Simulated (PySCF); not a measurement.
**Geometry relaxation, with input and output: Si₂PH₇**

- system: Si₂PH₇, SMILES [SiH3]P[SiH3]
- method: PBE0-D3(BJ)/def2-SVPD geometry optimisation, gas phase (PySCF 2.14.0)

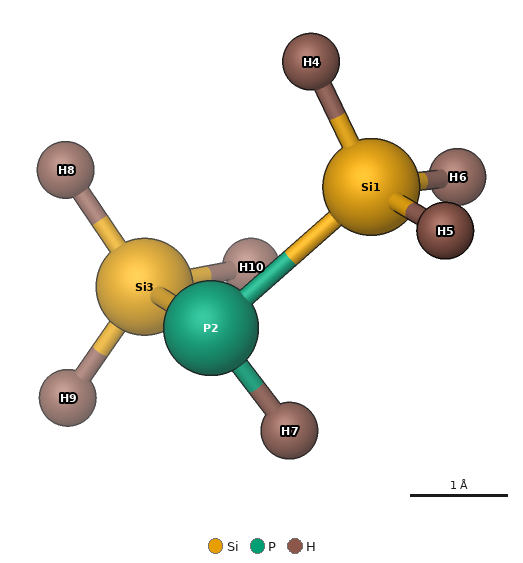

**Figure 1.** The structure as given in the input (ball-and-stick view, seen at a tilt; atoms are numbered from 1 in the order of the input). Bond lengths as drawn: H–P 1.38 Å, H–Si 1.46 to 1.47 Å and P–Si 2.23 Å.

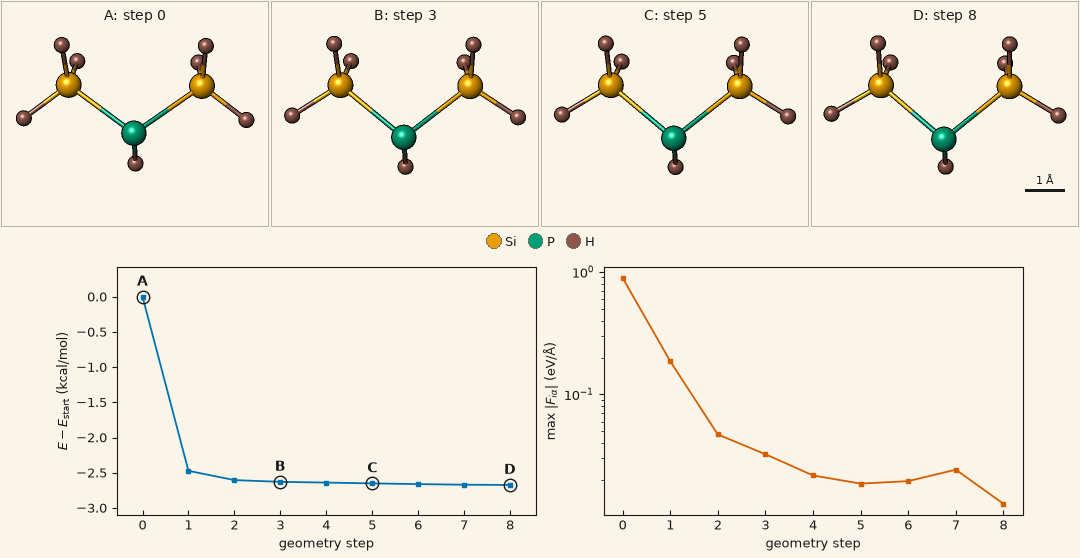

**Figure 2.** Frames of the relaxation (ball-and-stick view, seen at a tilt) above the curves, on which the letters mark them (steps are counted from 0).

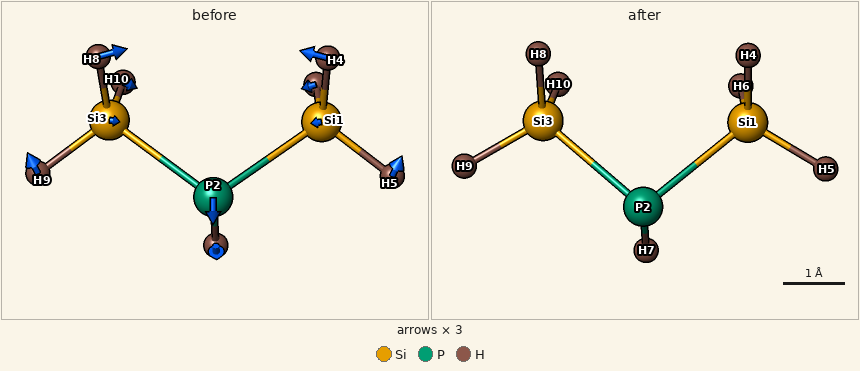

**Figure 3.** Before (left) and after (right) the relaxation, at one scale (ball-and-stick view, seen at a tilt). The blue arrows give the displacements, magnified 3 times. The largest moves after the best rigid fit, 0.17 Å, are those of H4 and H8. By element the largest moves are H 0.17 Å, P 0.16 Å, Si 0.07 Å. Among the contacts that change: P2–H7 1.379 → 1.431 Å, P2–Si3 2.229 → 2.264 Å, Si1–H4 1.461 → 1.493 Å, Si1–H6 1.466 → 1.494 Å. Among the angles that change: Si1–P2–Si3 102.9° → 95.9°, P2–Si1–H5 106.8° → 108.8°. Over 8 geometry steps the energy falls by 2.67 kcal/mol. The largest force component goes from 0.89 to 0.013 eV/Å. (Atoms are counted from 1 in the order of the input.)

The input that produced these results follows, with the program's output.

### The input
```
{"job": {"xc": "PBE0", "basis": "def2-SVPD", "d3": "d3bj", "grid": 2, "kind": "geom"}, "charge": 0, "multiplicity": 1}
Si     1.102705     1.327125     0.311059
P      0.078763    -0.453790     1.176980
Si    -1.316029    -1.067665    -0.449936
H      0.164105     2.442097     0.415242
H      2.294971     1.565301     1.123100
H      1.497012     1.147135    -1.089514
H      1.071252    -1.354233     0.851101
H     -2.450635    -0.148242    -0.399614
H     -1.734255    -2.437247    -0.155020
H     -0.707889    -1.020481    -1.783397
```

The first line tells a small driver script what to run in PySCF; the rest is the geometry in Å.

Command:
```bash
OMP_NUM_THREADS=1 python <driver script> task.json out
```

### The program's output
```
step   0  E = -923.88361995  max force = 0.017371
step   1  E = -923.88756103  max force = 0.003630
step   2  E = -923.88777092  max force = 0.000917
step   3  E = -923.88781010  max force = 0.000633
step   4  E = -923.88782721  max force = 0.000423
step   5  E = -923.88784531  max force = 0.000364
step   6  E = -923.88786162  max force = 0.000380
step   7  E = -923.88787541  max force = 0.000473
step   8  E = -923.88788088  max force = 0.000249
optimisation converged
```

### Trajectory as extended XYZ (Å, eV, eV/Å), 9 frames, from step=0 to step=8
```
10
Properties=species:S:1:pos:R:3:forces:R:3 step=0 energy=-25140.15382
Si    1.1027    1.3271    0.3111   -0.1872  -0.3308  -0.0890
P     0.0788   -0.4538    1.1770   -0.7233   0.4475   0.8933
Si   -1.3160   -1.0677   -0.4499    0.3339   0.1933   0.0662
H     0.1641    2.4421    0.4152   -0.3246   0.5157   0.0372
H     2.2950    1.5653    1.1231    0.4620   0.1633   0.3267
H     1.4970    1.1471   -1.0895    0.1564  -0.0229  -0.5319
H     1.0713   -1.3542    0.8511    0.8461  -0.7672  -0.2691
H    -2.4506   -0.1482   -0.3996   -0.5161   0.3227  -0.0177
H    -1.7343   -2.4373   -0.1550   -0.2326  -0.5299   0.1039
H    -0.7079   -1.0205   -1.7834    0.1854   0.0082  -0.5195
10
Properties=species:S:1:pos:R:3:forces:R:3 step=1 energy=-25140.26106
Si    1.0914    1.2848    0.3082    0.1164   0.1062   0.0335
P     0.1108   -0.5086    1.2718    0.1505  -0.1395  -0.0468
Si   -1.2666   -1.0513   -0.4355   -0.1076  -0.1159  -0.0369
H     0.1466    2.4390    0.3945   -0.0288  -0.0528  -0.0047
H     2.3116    1.6082    1.1085   -0.0087   0.0006  -0.0301
H     1.4843    1.0933   -1.1222   -0.0276  -0.0433   0.0228
H     1.1491   -1.4398    0.9024   -0.1867   0.1827   0.0243
H    -2.4336   -0.1187   -0.4112    0.0507   0.0261   0.0193
H    -1.7615   -2.4390   -0.1837    0.0082   0.0182  -0.0238
H    -0.6387   -0.9977   -1.7920    0.0336   0.0176   0.0425
10
Properties=species:S:1:pos:R:3:forces:R:3 step=2 energy=-25140.26677
Si    1.0928    1.2829    0.3109    0.0265   0.0469   0.0114
P     0.1109   -0.5104    1.2765    0.0276  -0.0348   0.0187
Si   -1.2656   -1.0536   -0.4330   -0.0471  -0.0268  -0.0121
H     0.1334    2.4236    0.3927   -0.0127  -0.0101  -0.0065
H     2.3166    1.6181    1.0983   -0.0051  -0.0002  -0.0103
H     1.4715    1.0727   -1.1193   -0.0046  -0.0204   0.0011
H     1.1407   -1.4288    0.8957   -0.0179   0.0203  -0.0043
H    -2.4189   -0.1063   -0.4047    0.0113   0.0138   0.0007
H    -1.7678   -2.4401   -0.1973    0.0029   0.0082  -0.0072
H    -0.6202   -0.9878   -1.7792    0.0192   0.0031   0.0086
10
Properties=species:S:1:pos:R:3:forces:R:3 step=3 energy=-25140.26784
Si    1.0892    1.2797    0.3119   -0.0101   0.0075  -0.0040
P     0.1149   -0.5165    1.2828   -0.0067  -0.0041   0.0325
Si   -1.2629   -1.0509   -0.4303   -0.0060   0.0109  -0.0031
H     0.1186    2.4112    0.3880   -0.0013   0.0011  -0.0054
H     2.3147    1.6269    1.0900   -0.0006   0.0044   0.0006
H     1.4603    1.0555   -1.1182    0.0046  -0.0036  -0.0009
H     1.1427   -1.4302    0.8942    0.0200  -0.0156  -0.0134
H    -2.4060   -0.0913   -0.4014    0.0007   0.0032  -0.0049
H    -1.7741   -2.4352   -0.2066   -0.0047   0.0007  -0.0005
H    -0.6041   -0.9790   -1.7696    0.0040  -0.0045  -0.0011
10
Properties=species:S:1:pos:R:3:forces:R:3 step=4 energy=-25140.26831
Si    1.0852    1.2765    0.3123   -0.0169  -0.0106  -0.0068
P     0.1203   -0.5237    1.2879   -0.0075   0.0003   0.0218
Si   -1.2600   -1.0474   -0.4279    0.0119   0.0176   0.0020
H     0.1056    2.4006    0.3826    0.0018   0.0037  -0.0036
H     2.3096    1.6359    1.0860   -0.0002   0.0058   0.0046
H     1.4552    1.0448   -1.1170    0.0073   0.0032  -0.0001
H     1.1480   -1.4347    0.8919    0.0158  -0.0118  -0.0122
H    -2.3944   -0.0776   -0.3999   -0.0023  -0.0003  -0.0049
H    -1.7821   -2.4286   -0.2113   -0.0072  -0.0008   0.0025
H    -0.5940   -0.9757   -1.7638   -0.0027  -0.0070  -0.0032
10
Properties=species:S:1:pos:R:3:forces:R:3 step=5 energy=-25140.26880
Si    1.0800    1.2723    0.3129   -0.0134  -0.0187  -0.0037
P     0.1295   -0.5347    1.2927    0.0002  -0.0001  -0.0010
Si   -1.2562   -1.0432   -0.4248    0.0187   0.0131   0.0063
H     0.0878    2.3858    0.3741    0.0023   0.0033  -0.0016
H     2.2994    1.6503    1.0858   -0.0014   0.0046   0.0064
H     1.4552    1.0355   -1.1142    0.0070   0.0058   0.0014
H     1.1573   -1.4417    0.8846    0.0013   0.0009  -0.0066
H    -2.3776   -0.0583   -0.3990   -0.0025  -0.0014  -0.0032
H    -1.7969   -2.4178   -0.2126   -0.0066  -0.0003   0.0047
H    -0.5851   -0.9781   -1.7587   -0.0056  -0.0071  -0.0027
10
Properties=species:S:1:pos:R:3:forces:R:3 step=6 energy=-25140.26924
Si    1.0762    1.2690    0.3140   -0.0050  -0.0141   0.0017
P     0.1405   -0.5464    1.2937    0.0073  -0.0012  -0.0196
Si   -1.2533   -1.0401   -0.4222    0.0127   0.0038   0.0074
H     0.0702    2.3708    0.3647    0.0011   0.0008  -0.0004
H     2.2861    1.6667    1.0921   -0.0025   0.0015   0.0056
H     1.4635    1.0321   -1.1100    0.0044   0.0040   0.0021
H     1.1681   -1.4485    0.8718   -0.0099   0.0101  -0.0003
H    -2.3602   -0.0387   -0.3991   -0.0006  -0.0008  -0.0011
H    -1.8159   -2.4058   -0.2079   -0.0034   0.0008   0.0052
H    -0.5818   -0.9888   -1.7564   -0.0042  -0.0048  -0.0006
10
Properties=species:S:1:pos:R:3:forces:R:3 step=7 energy=-25140.26962
Si    1.0745    1.2675    0.3156    0.0026  -0.0023   0.0058
P     0.1522   -0.5573    1.2898    0.0094  -0.0016  -0.0243
Si   -1.2522   -1.0391   -0.4204    0.0004  -0.0042   0.0051
H     0.0547    2.3571    0.3553   -0.0003  -0.0017  -0.0002
H     2.2713    1.6831    1.1049   -0.0023  -0.0018   0.0028
H     1.4795    1.0349   -1.1041    0.0009   0.0001   0.0017
H     1.1790   -1.4540    0.8542   -0.0125   0.0113   0.0041
H    -2.3439   -0.0209   -0.4005    0.0017   0.0003   0.0003
H    -1.8372   -2.3940   -0.1969    0.0007   0.0014   0.0036
H    -0.5845   -1.0071   -1.7571   -0.0005  -0.0014   0.0012
10
Properties=species:S:1:pos:R:3:forces:R:3 step=8 energy=-25140.26977
Si    1.0756    1.2685    0.3167    0.0034   0.0037   0.0046
P     0.1572   -0.5608    1.2844    0.0052  -0.0011  -0.0128
Si   -1.2535   -1.0402   -0.4204   -0.0050  -0.0044   0.0020
H     0.0502    2.3530    0.3515   -0.0008  -0.0017  -0.0006
H     2.2646    1.6893    1.1149   -0.0010  -0.0022   0.0005
H     1.4915    1.0402   -1.1005   -0.0003  -0.0015   0.0006
H     1.1833   -1.4551    0.8436   -0.0063   0.0053   0.0033
H    -2.3385   -0.0149   -0.4023    0.0018   0.0009   0.0001
H    -1.8473   -2.3899   -0.1880    0.0018   0.0008   0.0013
H    -0.5898   -1.0198   -1.7592    0.0013   0.0002   0.0010
```

### Summary

- outcome: converged
- total energy: −923.887881 hartree
- dipole moment: 0.64 D
- point group: Cs
- hardware: 1 CPU thread, shared host
- wall time: 50 s
- peak memory: 0.56 GiB

Hardware: one thread of Arm Neoverse V1. The machine was shared with other jobs.
